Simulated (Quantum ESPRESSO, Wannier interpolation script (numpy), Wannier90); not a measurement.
# Berry curvature and Hall response of 1T CrTe2 monolayer, part 2 of 3

Aim: the intrinsic anomalous Hall and Nernst conductivities of 1T CrTe2 monolayer, and how far they are converged.

Quantum ESPRESSO and Wannier90; PBE, plane waves, spinors with spin–orbit coupling; Wannier interpolation.

So far. Step 3 (Relaxation): Over 5 geometries the lattice constant goes from 3.723 to 3.717 Å and the thickness between the outer atoms from 3.33 to 3.31 Å; the total force ends at 5.0e-4 eV/Å. Step 4 (SCF on spinors): The run ends ferromagnetic, in the typed pattern.

## (8) Subspace and localisation

Level of this step: PBE plane-wave DFT on spinors with spin-orbit coupling, PseudoDojo norm-conserving fully relativistic potentials; Wannier functions (Wannier90).

Wannier90 first disentangles the subspace, then fixes the gauge.

Input file w.win:

```
num_wann = 28
num_bands = 94
exclude_bands = 1-28
dis_win_max = 19.27
dis_froz_max = 4.05
dis_num_iter = 200
dis_conv_tol = 1e-7
dis_mix_ratio = 0.8
num_iter = 200
conv_tol = 1e-6
conv_window = 4
num_print_cycles = 50
guiding_centres = true
spinors = true
spn_formatted = true
write_u_matrices = true
begin projections
f=-0.000000,-0.000000,0.500000:s;d
f=0.333333,0.666667,0.602070:s;p
f=0.666667,0.333333,0.397930:s;p
end projections
begin unit_cell_cart
ang
 3.71687497 0.00000000 0.00000000
 -1.85843748 3.21890814 0.00000000
 0.00000000 0.00000000 16.20000000
end unit_cell_cart
begin atoms_frac
Cr -0.00000000 -0.00000000 0.50000000
Te 0.33333333 0.66666667 0.60207039
Te 0.66666667 0.33333333 0.39792961
end atoms_frac
mp_grid = 4 4 1
begin kpoints
 0.0000000000 0.0000000000 0.0000000000
 0.0000000000 0.2500000000 0.0000000000
 0.0000000000 0.5000000000 0.0000000000
 ... (the rest of the uniform mesh)
end kpoints
```

Started as:

```sh
> OMP_NUM_THREADS=1 mpirun -n 4 wannier90.x w > wannier90.out
```

Output:

```text
[excerpt: banners, tables of k-points and intermediate centres left out]
                                    SYSTEM
                                    ------
                              Lattice Vectors (Ang)
                    a_1     3.716875   0.000000   0.000000
                    a_2    -1.858437   3.218908   0.000000
                    a_3     0.000000   0.000000  16.200000
                   Unit Cell Volume:     193.82132  (Ang^3)
                        Reciprocal-Space Vectors (Ang^-1)
                    b_1     1.690448   0.975981  -0.000000
                    b_2     0.000000   1.951962   0.000000
                    b_3     0.000000  -0.000000   0.387851
 *----------------------------------------------------------------------------*
 |   Site       Fractional Coordinate          Cartesian Coordinate (Ang)     |
 +----------------------------------------------------------------------------+
 | cr   1   0.00000   0.00000   0.50000   |    0.00000   0.00000   8.10000    |
 | te   1   0.33333   0.66667   0.60207   |   -0.00000   2.14594   9.75354    |
 | te   2   0.66667   0.33333   0.39793   |    1.85844   1.07297   6.44646    |
 *----------------------------------------------------------------------------*
                                ------------
                                K-POINT GRID
                                ------------
             Grid size =  4 x  4 x  1      Total points =   16
 *---------------------------------- MAIN ------------------------------------*
 |  Number of Wannier Functions               :                28             |
 |  Number of Objective Wannier Functions     :                28             |
[... cut ...]
[... further iterations ...]
    100    -0.307E-03     0.0273692585       42.7998263685       1.50  <-- CONV
    150    -0.225E-03     0.0189018564       42.7828109899       1.73  <-- CONV
    200    -0.768E-04     0.0184471357       42.7784956962       1.96  <-- CONV
 Final State
  WF centre and spread    1  ( -0.000015,  0.000016, -8.099983 )     2.59192589
  WF centre and spread    2  ( -0.000000, -0.000005,  8.099991 )     2.74929302
  WF centre and spread    3  (  0.000000, -0.000000, -8.099997 )     0.79916349
  WF centre and spread    4  (  0.000000, -0.000000,  8.100000 )     1.29574107
  WF centre and spread    5  ( -0.000000,  0.000000,  8.100000 )     0.83805795
  WF centre and spread    6  (  0.000000, -0.000000, -8.100000 )     1.06656411
  WF centre and spread    7  ( -0.000000, -0.000000, -8.100000 )     0.83801239
  WF centre and spread    8  ( -0.000000, -0.000000,  8.100000 )     1.06548941
  WF centre and spread    9  ( -0.000001,  0.000000,  8.100000 )     0.79350899
  WF centre and spread   10  ( -0.000000, -0.000000, -8.100000 )     1.18355518
  WF centre and spread   11  (  0.000001,  0.000000, -8.100000 )     0.79349110
  WF centre and spread   12  (  0.000000, -0.000000, -8.100000 )     1.18159578
  WF centre and spread   13  ( -0.001232,  2.146735, -5.834295 )     1.80058137
  WF centre and spread   14  ( -0.474343,  1.818331, -6.665706 )     1.67302083
  WF centre and spread   15  ( -0.395534,  2.572077, -6.679256 )     1.74228528
  WF centre and spread   16  ( -0.009852,  2.139595, -5.822430 )     1.75191398
  WF centre and spread   17  (  0.567713,  2.275428, -6.676902 )     1.73899584
  WF centre and spread   18  (  0.527750,  1.899576, -6.648298 )     1.67153383
  WF centre and spread   19  ( -0.170702,  1.589505, -6.677480 )     1.74116965
  WF centre and spread   20  ( -0.042935,  2.726601, -6.649041 )     1.67155446
  WF centre and spread   21  (  1.859646,  1.072203,  5.834294 )     1.80057775
  WF centre and spread   22  (  2.332798,  1.400553,  6.665703 )     1.67301952
  WF centre and spread   23  (  2.254254,  0.647082,  6.679219 )     1.74232953
  WF centre and spread   24  (  1.868287,  1.079313,  5.822431 )     1.75191266
  WF centre and spread   25  (  1.290815,  0.943096,  6.676919 )     1.73898752
  WF centre and spread   26  (  1.330699,  1.319357,  6.648299 )     1.67153243
  WF centre and spread   27  (  2.028785,  1.629513,  6.677505 )     1.74112802
  WF centre and spread   28  (  1.901346,  0.492304,  6.649038 )     1.67155467
  Sum of centres and spreads ( 14.867478, 25.751279,-16.199988 )    42.77849571
         Spreads (Ang^2)       Omega I      =    35.462976972
        ================       Omega D      =     0.046094015
                               Omega OD     =     7.269424710
    Final Spread (Ang^2)       Omega Total  =    42.778495696
 Writing checkpoint file w.chk... done
 *---------------------------------------------------------------------------*
 |                               PLOTTING                                    |
 *---------------------------------------------------------------------------*
 *===========================================================================*
 *===========================================================================*
 All done: wannier90 exiting
```

This step gave:

```
gauge-invariant spread : 35.46 Å²
diagonal spread        : 0.04609 Å²
off-diagonal spread    : 7.269 Å²
total spread           : 42.78 Å²
```

## (9) Check of the interpolation

Before any sum the model is held against the path.

Input file w.win:

```
(the same file with)
geninterp = true
```

Started as:

```sh
> OMP_NUM_THREADS=1 postw90.x w > geninterp.out
```

Output:

```text
[excerpt: banners, tables of k-points and intermediate centres left out]
                                    SYSTEM
                                    ------
                              Lattice Vectors (Ang)
                    a_1     3.716875   0.000000   0.000000
                    a_2    -1.858437   3.218908   0.000000
                    a_3     0.000000   0.000000  16.200000
                   Unit Cell Volume:     193.82132  (Ang^3)
                        Reciprocal-Space Vectors (Ang^-1)
                    b_1     1.690448   0.975981  -0.000000
                    b_2     0.000000   1.951962   0.000000
                    b_3     0.000000  -0.000000   0.387851
 *----------------------------------------------------------------------------*
 |   Site       Fractional Coordinate          Cartesian Coordinate (Ang)     |
 +----------------------------------------------------------------------------+
 | cr   1   0.00000   0.00000   0.50000   |    0.00000   0.00000   8.10000    |
 | te   1   0.33333   0.66667   0.60207   |   -0.00000   2.14594   9.75354    |
 | te   2   0.66667   0.33333   0.39793   |    1.85844   1.07297   6.44646    |
 *----------------------------------------------------------------------------*
 *-------------------------------- POSTW90 -----------------------------------*
 |  Number of Wannier Functions               :                28             |
 |  Number of electrons per state             :                 1             |
 |  Scissor shift applied to conduction bands :             0.000             |
 |  Number of valence bands                   :       not defined             |
 |  Fermi energy (eV)                         :             0.000             |
 |  Output verbosity (1=low, 5=high)          :                 1             |
[... cut ...]
 *----------------------------------------------------------------------------*
 *----------------------------------------------------------------------------*
 *------------------------Generic Band Interpolation--------------------------*
 |  Compute Properties at given k-points      :                 T             |
 |  Calculate band gradients                  :                 F             |
 |  Write data into a single file             :                 T             |
 *----------------------------------------------------------------------------*
 *---------------------------------- K-MESH ----------------------------------*
 +----------------------------------------------------------------------------+
 |                    Distance to Nearest-Neighbour Shells                    |
 |                    ------------------------------------                    |
 |          Shell             Distance (Ang^-1)          Multiplicity         |
 |          -----             -----------------          ------------         |
 +----------------------------------------------------------------------------+
 | The b-vectors are chosen automatically                                     |
 | The following shells are used:                       1,  2                 |
 +----------------------------------------------------------------------------+
 |                        Shell   # Nearest-Neighbours                        |
 |                        -----   --------------------                        |
 |                          1               2                                 |
 |                          2               6                                 |
 +----------------------------------------------------------------------------+
 | Completeness relation is fully satisfied [Eq. (B1), PRB 56, 12847 (1997)]  |
 +----------------------------------------------------------------------------+
 |                  b_k Vectors (Ang^-1) and Weights (Ang^2)                  |
 |                  ----------------------------------------                  |
 |            No.         b_k(x)      b_k(y)      b_k(z)        w_b           |
 |            ---        --------------------------------     --------        |
 +----------------------------------------------------------------------------+
 |                           b_k Directions (Ang^-1)                          |
 |                           -----------------------                          |
 |            No.           x           y           z                         |
 |            ---        --------------------------------                     |
 +----------------------------------------------------------------------------+
 Reading restart information from file w.chk :
 written on   at 02:46:10 ... done
 *---------------------------------------------------------------------------*
 |                      Generic Band Interpolation routines                  |
 *---------------------------------------------------------------------------*
 |                                All done.                                  |
 *---------------------------------------------------------------------------*
 *===========================================================================*
 *===========================================================================*
 All done: postw90 exiting
```

Wannier model against the run's bands. Electronic bands along the path, in eV, zero at the Fermi level; # counts the bands kept:

| point | #11 | #12 | #13 | #14 | #15 | #16 | #17 | #18 |
| --- | --- | --- | --- | --- | --- | --- | --- | --- |
| Γ | -0.76 | 1.06 | 1.26 | 1.64 | 1.65 | 1.76 | 1.78 | 1.96 |
| M | -1.09 | -0.68 | -0.52 | -0.45 | -0.43 | 1.08 | 2.08 | 2.39 |
| K | -1.46 | -1.38 | -0.77 | -0.38 | -0.32 | 1.58 | 1.64 | 2.28 |
| Γ | -0.76 | 1.06 | 1.26 | 1.64 | 1.65 | 1.76 | 1.78 | 1.96 |

The same for DFT:

| point | #11 | #12 | #13 | #14 | #15 | #16 | #17 | #18 |
| --- | --- | --- | --- | --- | --- | --- | --- | --- |
| Γ | -0.76 | 1.06 | 1.26 | 1.64 | 1.65 | 1.76 | 1.78 | 1.96 |
| M | -1.09 | -0.68 | -0.52 | -0.45 | -0.43 | 1.08 | 2.08 | 2.39 |
| K | -1.47 | -1.40 | -0.78 | -0.35 | -0.28 | 1.52 | 1.59 | 2.26 |
| Γ | -0.76 | 1.06 | 1.26 | 1.64 | 1.65 | 1.76 | 1.78 | 1.96 |

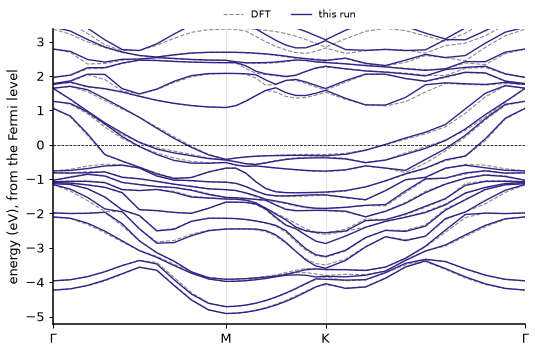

Electronic bands along the path; dashed: DFT.

This step gave:

* miss along the path near the Fermi energy, r.m.s.: 0.0299 eV
* miss along the path near the Fermi energy, largest: 0.1265 eV

## (10) Hall conductivity by postw90

postw90 sums the same curvature point by point at zero temperature, here on a coarse mesh as a check of size and sign.

Input file w.win:

```
(the same file with)
berry = true
berry_task = ahc
berry_kmesh = 48 48 1
berry_curv_adpt_kmesh = 3
berry_curv_adpt_kmesh_thresh = 50
fermi_energy_min = 0.0543
fermi_energy_max = 2.0543
fermi_energy_step = 0.1
```

Started as:

```sh
> OMP_NUM_THREADS=1 mpirun -n 4 postw90.x w > ahc.out
```

Output:

```text
[excerpt: banners, tables of k-points and intermediate centres left out]
                                    SYSTEM
                                    ------
                              Lattice Vectors (Ang)
                    a_1     3.716875   0.000000   0.000000
                    a_2    -1.858437   3.218908   0.000000
                    a_3     0.000000   0.000000  16.200000
                   Unit Cell Volume:     193.82132  (Ang^3)
                        Reciprocal-Space Vectors (Ang^-1)
                    b_1     1.690448   0.975981  -0.000000
                    b_2     0.000000   1.951962   0.000000
                    b_3     0.000000  -0.000000   0.387851
 *----------------------------------------------------------------------------*
 |   Site       Fractional Coordinate          Cartesian Coordinate (Ang)     |
 +----------------------------------------------------------------------------+
 | cr   1   0.00000   0.00000   0.50000   |    0.00000   0.00000   8.10000    |
 | te   1   0.33333   0.66667   0.60207   |   -0.00000   2.14594   9.75354    |
 | te   2   0.66667   0.33333   0.39793   |    1.85844   1.07297   6.44646    |
 *----------------------------------------------------------------------------*
 *-------------------------------- POSTW90 -----------------------------------*
 |  Number of Wannier Functions               :                28             |
 |  Number of electrons per state             :                 1             |
 |  Scissor shift applied to conduction bands :             0.000             |
 |  Number of valence bands                   :       not defined             |
 |  Fermi energy     :      21 steps from    0.054 to    2.054 eV             |
 |  Output verbosity (1=low, 5=high)          :                 1             |
[... cut ...]
 ==========    -0.0838     1.2744    64.3480
 Fermi energy (ev):    1.0543
  Points triggering refinement:    4( 0.17%)
 AHC (S/cm)       x          y          z
 ==========     0.7643     0.4681    43.5787
 Fermi energy (ev):    1.1543
  Points triggering refinement:   17( 0.74%)
 AHC (S/cm)       x          y          z
 ==========    -0.2086     0.4191    34.7384
 Fermi energy (ev):    1.2543
  Points triggering refinement:   14( 0.61%)
 AHC (S/cm)       x          y          z
 ==========     0.1128     0.4656    46.2716
 Fermi energy (ev):    1.3543
  Points triggering refinement:    9( 0.39%)
 AHC (S/cm)       x          y          z
 ==========    -0.8021    -0.4432    66.6960
 Fermi energy (ev):    1.4543
  Points triggering refinement:    0( 0.00%)
 AHC (S/cm)       x          y          z
 ==========     0.1903     0.5436    83.4369
 Fermi energy (ev):    1.5543
  Points triggering refinement:    0( 0.00%)
 AHC (S/cm)       x          y          z
 ==========     0.0956     1.0533    89.4175
 Fermi energy (ev):    1.6543
  Points triggering refinement:    0( 0.00%)
 AHC (S/cm)       x          y          z
 ==========    -0.9409     0.1301    57.7231
 Fermi energy (ev):    1.7543
  Points triggering refinement:    8( 0.35%)
 AHC (S/cm)       x          y          z
 ==========     0.2169    -0.3485    48.5666
 Fermi energy (ev):    1.8543
  Points triggering refinement:    6( 0.26%)
 AHC (S/cm)       x          y          z
 ==========     0.1391    -0.2060    44.9547
 Fermi energy (ev):    1.9543
  Points triggering refinement:    0( 0.00%)
 AHC (S/cm)       x          y          z
 ==========    -0.0859     0.3891     3.9059
 Fermi energy (ev):    2.0543
  Points triggering refinement:    0( 0.00%)
 AHC (S/cm)       x          y          z
 ==========    -0.0835     0.3355   -49.4977
 *===========================================================================*
 *===========================================================================*
 All done: postw90 exiting
```

T = 0 K, mesh [48, 48, 1]. Anomalous Hall conductivity, xy against shift of the Fermi energy, zero at the Fermi energy typed for the model:

| shift of the Fermi energy (eV) | anomalous Hall conductivity, xy (e²/h) |
| --- | --- |
| -1.000 | -0.133 |
| -0.900 | -0.722 |
| -0.800 | -0.478 |
| -0.700 | -0.695 |
| -0.600 | 1.73 |
| -0.500 | -0.236 |
| -0.400 | -0.276 |
| -0.300 | 0.156 |
| -0.200 | 0.308 |
| -0.100 | 0.269 |
| 0.000 | 0.182 |
| 0.100 | 0.145 |
| 0.200 | 0.194 |
| 0.300 | 0.279 |
| 0.400 | 0.349 |
| 0.500 | 0.374 |
| 0.600 | 0.241 |
| 0.700 | 0.203 |
| 0.800 | 0.188 |
| 0.900 | 0.016 |
| 1.000 | -0.207 |

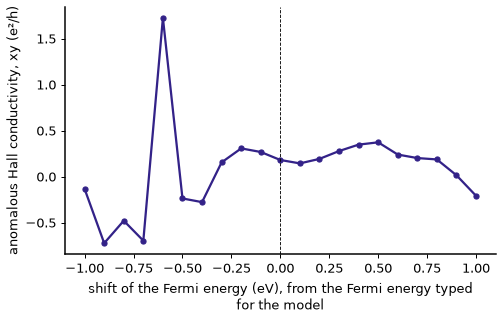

Anomalous Hall conductivity, xy against shift of the Fermi energy.

The scan is centred on the Fermi energy typed for the model. At zero temperature and on this coarse mesh it is a rough check: at zero shift it gives 0.182 against 0.121 from the script's dense sum, whose Fermi energy is moved by +26 meV.

[end of part 2 of 3]

[Logs and program files are shortened in this print: banners, set-up blocks, solver, clock and traceback lines can be left out without a mark of their own.]

[Logs are printed without paths, hosts, clocks, repeated set-up lines and the standing remarks that a program may print on its own settings, such as how far it seeks lower states.]

[Hosts, paths, dates, database ids (printed as entryN), source tags and the programs' standing remarks are cut or masked in the printed files.]

[Where a cell is said to come from a database of computed structures, the database is the Materials Project.]

[Lattice constants of own cells that a recipe calls measured were typed without a cited source.]

[This study's Quantum ESPRESSO runs used version 7.5.]
